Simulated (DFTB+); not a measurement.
**Excited-state calculation of C$_{12}$H$_{16}$**

The run: excited-state calculation of C$_{12}$H$_{16}$ (cyclohexylbenzene). Method and program: DFTB2, R-SCC (DFTB+ 25.1).

The geometry comes from this level: GFN2-xTB.

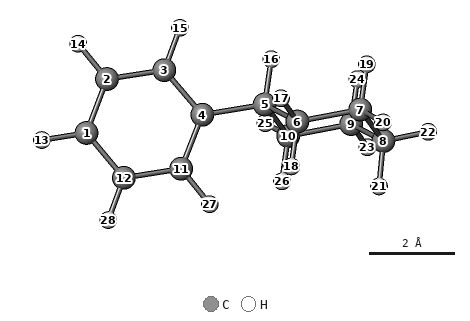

Fig. 1: The input geometry (ball-and-stick view, seen on its broad side; atoms are numbered from 1 in the order of the input).

## Input (dftb_in.hsd)
```
Geometry = GenFormat {
  <<< "mol.gen"
}

Hamiltonian = DFTB {
  SCC = Yes
  SlaterKosterFiles = Type2FileNames {
    Prefix = "slakos/"
    Separator = ""
    Suffix = ".spl"
    LowerCaseTypeName = Yes
  }
  MaxAngularMomentum {
    C = "p"
    H = "s"
  }
  SCCTolerance = 1e-08
}

ExcitedState {
  Casida {
    NrOfExcitations = 10
    Symmetry = Singlet
    Diagonaliser = Arpack {}
  }
}

Options {
  WriteResultsTag = Yes
}

ParserOptions {
  ParserVersion = 14
}
```

## File mol.gen
```
28 C
C H
   1  1     -1.429700     -2.466310      2.779880
   2  1     -2.103650     -1.261620      2.687030
   3  1     -1.706840     -0.314430      1.759500
   4  1     -0.633530     -0.550650      0.909810
   5  1     -0.212800      0.489400     -0.096360
   6  1      1.220420      0.968950      0.162530
   7  1      1.617840      2.042710     -0.845670
   8  1      1.493120      1.510680     -2.269940
   9  1      0.067780      1.035670     -2.535060
  10  1     -0.332040     -0.040320     -1.530150
  11  1      0.035350     -1.765010      1.014080
  12  1     -0.358010     -2.714290      1.939510
  13  2     -1.737090     -3.207940      3.502560
  14  2     -2.941240     -1.058430      3.338790
  15  2     -2.239820      0.624110      1.694290
  16  2     -0.880740      1.353160      0.001190
  17  2      1.293600      1.363100      1.178820
  18  2      1.909120      0.125960      0.082350
  19  2      0.967260      2.912530     -0.726220
  20  2      2.643970      2.364940     -0.656190
  21  2      2.184090      0.675320     -2.405990
  22  2      1.766060      2.289780     -2.984830
  23  2     -0.011440      0.640390     -3.550090
  24  2     -0.617090      1.883110     -2.452710
  25  2     -1.359530     -0.362790     -1.714160
  26  2      0.316670     -0.909200     -1.655230
  27  2      0.873950     -1.976410      0.366980
  28  2      0.174290     -3.652430      2.005280
```

Machine: 1 thread of AMD EPYC (Zen 5), 32 GiB of memory available, shared host.

Launch command:
```bash
dftb+ > output.log
```

## What the program printed
```
|  DFTB+ development version (commit: a23bfb2)

Reading input file 'dftb_in.hsd'
Parser version: 14

--------------------------------------------------------------------------------
Reading SK-files:
./slakos/cc.spl
./slakos/ch.spl
./slakos/hh.spl
Done.

Processed input in HSD format written to 'dftb_pin.hsd'

Starting initialization...
--------------------------------------------------------------------------------
OpenMP threads:              1
Chosen random seed:          305181183
Current stacksize:           unlimited
Mode:                        Static calculation
Self consistent charges:     Yes
SCC-tolerance:                 0.100000E-07
Max. scc iterations:                    100
Shell resolved Hubbard:      No
Spin polarisation:           No
Nr. of up electrons:            32.000000
Nr. of down electrons:          32.000000
Periodic boundaries:         No
Electronic solver:           Relatively robust
Casida solver:               Arpack
Mixer:                       Broyden mixer
Mixing parameter:                  0.200000
Nr. of chrg. vec. in memory:            100
Max. SCC-cycles:                        100
Electronic temperature:              0.100000E-07 H      0.272114E-06 eV
Initial charges:             Set automatically (system chrg:   0.000E+00)
Included shells:             C:  s, p
                             H:  s
Extra options:
                             Mulliken analysis

--------------------------------------------------------------------------------

***  Geometry step: 0

 iSCC Total electronic   Diff electronic      SCC error
    1   -0.27321909E+02    0.00000000E+00    0.15681108E+00
    2   -0.27326479E+02   -0.27321909E+02    0.10663130E+00
    3   -0.27330135E+02   -0.45700114E-02    0.15376051E-01
    4   -0.27330151E+02   -0.36557965E-02    0.29176829E-02
    5   -0.27330152E+02   -0.16342154E-04    0.11809489E-02
    6   -0.27330152E+02   -0.63051604E-06    0.33576887E-03
    7   -0.27330152E+02   -0.21039496E-06    0.75611084E-04
    8   -0.27330152E+02   -0.21023656E-07    0.20810937E-04
    9   -0.27330152E+02   -0.34617642E-09    0.45245211E-05
   10   -0.27330152E+02   -0.24986235E-10    0.10619788E-05
   11   -0.27330152E+02   -0.49418247E-11    0.18522169E-06
   12   -0.27330152E+02   -0.38014036E-12    0.39514180E-07
   13   -0.27330152E+02    0.71054274E-14    0.19211421E-07
   14   -0.27330152E+02    0.35527137E-14    0.10220793E-08

Total Energy:                      -26.6849974909 H         -726.1357 eV
Extrapolated to 0K:                -26.6849974909 H         -726.1357 eV
Total Mermin free energy:          -26.6849974909 H         -726.1357 eV
Force related energy:              -26.6849974909 H         -726.1357 eV

--------------------------------------------------------------------------------
--------------------------------------------------------------------------------
SCC                                    +       0.01 ( 27.2%)       0.02 ( 44.2%)
Post-SCC processing                    +       0.03 ( 71.1%)       0.03 ( 55.8%)
--------------------------------------------------------------------------------
Missing                                +       0.00 (  1.7%)       0.00 (  0.0%)
Total                                  =       0.04 (100.0%)       0.05 (100.0%)
--------------------------------------------------------------------------------
```

## File band.out
```
 KPT            1  SPIN            1  KWEIGHT    1.0000000000000000
     1    -19.5065  2.00000
     2    -18.8469  2.00000
     3    -17.5351  2.00000
     4    -16.9134  2.00000
     5    -16.8376  2.00000
     6    -16.2552  2.00000
     7    -14.0674  2.00000
     8    -13.6755  2.00000
     9    -13.5260  2.00000
    10    -12.9146  2.00000
    11    -12.1437  2.00000
    12    -11.0902  2.00000
    13    -10.5605  2.00000
    14    -10.2978  2.00000
    15    -10.0313  2.00000
    16     -9.8912  2.00000
    17     -9.6900  2.00000
    18     -9.4839  2.00000
    19     -9.3364  2.00000
    20     -9.0942  2.00000
    21     -8.8300  2.00000
    22     -8.7334  2.00000
    23     -8.6669  2.00000
    24     -8.0315  2.00000
    25     -7.9958  2.00000
    26     -7.9737  2.00000
    27     -7.6603  2.00000
    28     -7.3649  2.00000
    29     -7.3432  2.00000
    30     -7.1632  2.00000
    31     -6.5723  2.00000
    32     -6.3032  2.00000
    33     -1.1133  0.00000
    34     -1.0910  0.00000
    35      2.5602  0.00000
    36      6.5985  0.00000
    37      7.4035  0.00000
    38      7.4218  0.00000
    39      8.3384  0.00000
    40      8.7221  0.00000
    41      8.8551  0.00000
    42      9.5635  0.00000
    43      9.8763  0.00000
    44     10.1279  0.00000
    45     10.2046  0.00000
    46     10.6871  0.00000
    47     11.4868  0.00000
    48     12.0714  0.00000
    49     12.3401  0.00000
    50     13.0648  0.00000
    51     13.2514  0.00000
    52     13.9218  0.00000
    53     14.2115  0.00000
    54     14.2206  0.00000
    55     14.6214  0.00000
    56     15.6844  0.00000
    57     15.7967  0.00000
    58     16.7404  0.00000
    59     19.5367  0.00000
    60     19.5447  0.00000
    61     20.9707  0.00000
    62     21.1783  0.00000
    63     25.3149  0.00000
    64     28.4133  0.00000
```

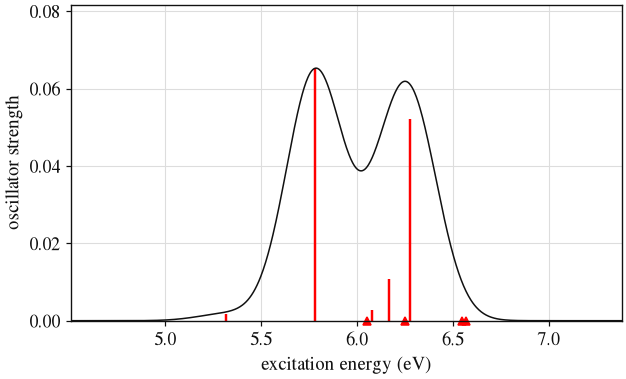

Fig. 2: Computed excitations as sticks (degenerate states added up, dark ones marked on the axis), with a Gaussian envelope of 0.35 eV full width at half maximum, scaled to the tallest. Of the 10 states the lowest lies at 5.32 eV (f = 0.002); the strongest line is at 5.78 eV, or 214 nm (f = 0.065).

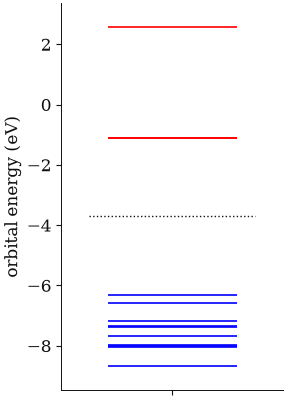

Fig. 3: Orbital energies near the frontier; the dotted line parts filled from empty levels, and levels within 0.02 eV of each other stand side by side. Highest filled −6.30 eV, lowest empty −1.11 eV, 5.19 eV apart.

## Summary

```csv
quantity,value
outcome,converged
Mermin free energy,−26.684997 hartree
basis functions,64
HOMO,−6.30 eV
LUMO,−1.11 eV
dipole moment,0.48 D
lowest excitation,5.32 eV
peak memory,0.073 GiB
```

## Notes

Settings noted for this run: roots.

Timing: the DFTB+ run behind this (28 atoms in its input) took 0.08 s (wall time) on one thread of AMD EPYC 9R45 (Zen 5). The machine was shared with other jobs, which can slow a run.
